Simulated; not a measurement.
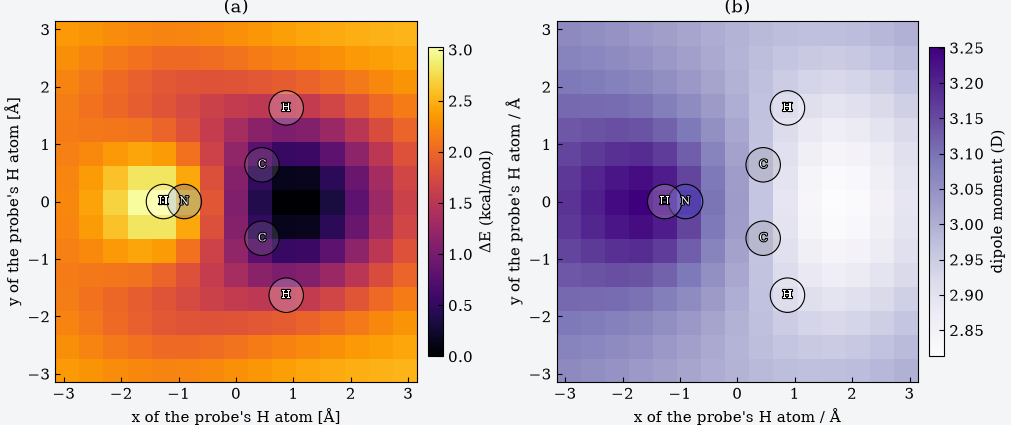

C₂H₃N (SMILES C1=CN1) with the probe H2O. The probe is moved over a plane parallel to the molecule's main plane, 2.66 Å above it. Coordinates scanned: (1) x of the probe's H atom; (2) y of the probe's H atom. Nothing is relaxed (molecule and probe rigid, the probe upright with H nearest the plane). The grid has 15 × 15 points; 120 points were computed and 105 follow by symmetry. Points are written as (first, second). Energies: kcal/mol, counted from the lowest grid point. Computed with an electronic-structure code, RKS PBE0-D4/def2-SVPD.

Panel (a) is the energy and panel (b) the computed dipole moment on the same grid.

The picture shows one coloured cell a grid point, labelled circles for the molecule's atoms, projected on the plane.

How does the dipole moment vary over the map, and what is it at the lowest grid point?

Leaving out the highest fifth of the energies, it runs from 2.81 D at (1.68 Å, 0.00 Å) to 3.18 D at (−2.94 Å, 0.00 Å). At the lowest grid point, (1.26 Å, 0.00 Å), it is 2.84 D.

```
y of the probe's H atom ↓, x of the probe's H atom →  −2.94  −2.52  −2.10  −1.68  −1.26  −0.84  −0.42  0.00  0.42  0.84  1.26  1.68  2.10  2.52  2.94
                                                2.94   3.06   3.05   3.05   3.04   3.03   3.02   3.00  2.99  2.98  2.98  2.97  2.97  2.98  2.99  3.00
                                                2.52   3.07   3.07   3.06   3.05   3.04   3.02   3.01  2.99  2.98  2.96  2.95  2.95  2.96  2.97  2.98
                                                2.10   3.09   3.09   3.08   3.07   3.06   3.04   3.02  3.00  2.97  2.95  2.93  2.93  2.93  2.95  2.96
                                                1.68   3.11   3.11   3.11   3.10   3.08   3.06   3.03  3.00  2.97  2.93  2.91  2.90  2.90  2.92  2.94
                                                1.26   3.13   3.14   3.14   3.14   3.12   3.09   3.05  3.01  2.97  2.92  2.88  2.87  2.87  2.90  2.92
                                                0.84   3.16   3.17   3.19   3.19   3.17   3.13   3.07  3.02  2.96  2.91  2.86  2.84  2.85  2.87  2.91
                                                0.42   3.17   3.20   3.22   3.23   3.21   3.16   3.09  3.03  2.96  2.90  2.84  2.82  2.83  2.86  2.90
                                                0.00   3.18   3.21   3.24   3.25   3.23   3.17   3.10  3.03  2.96  2.89  2.84  2.81  2.82  2.85  2.89
                                               −0.42   3.17   3.20   3.22   3.23   3.21   3.16   3.09  3.03  2.96  2.90  2.84  2.82  2.83  2.86  2.90
                                               −0.84   3.16   3.17   3.19   3.19   3.17   3.13   3.07  3.02  2.96  2.91  2.86  2.84  2.85  2.87  2.91
                                               −1.26   3.13   3.14   3.14   3.14   3.12   3.09   3.05  3.01  2.97  2.92  2.88  2.87  2.87  2.90  2.92
                                               −1.68   3.11   3.11   3.11   3.10   3.08   3.06   3.03  3.00  2.97  2.93  2.91  2.90  2.90  2.92  2.94
                                               −2.10   3.09   3.09   3.08   3.07   3.06   3.04   3.02  3.00  2.97  2.95  2.93  2.93  2.93  2.95  2.96
                                               −2.52   3.07   3.07   3.06   3.05   3.04   3.02   3.01  2.99  2.98  2.96  2.95  2.95  2.96  2.97  2.98
                                               −2.94   3.06   3.05   3.05   3.04   3.03   3.02   3.00  2.99  2.98  2.98  2.97  2.97  2.98  2.99  3.00
```

Time and hardware: the run behind this (9 atoms in its input) took 7.2 min on one thread of Arm Neoverse V1. Command: `dft run input.yaml --threads 1 --pin off --max-ram 2560MiB --backend cpu --events-out ev --progress --plain --runs-dir out`. The host was shared with other jobs. The program was a development build.
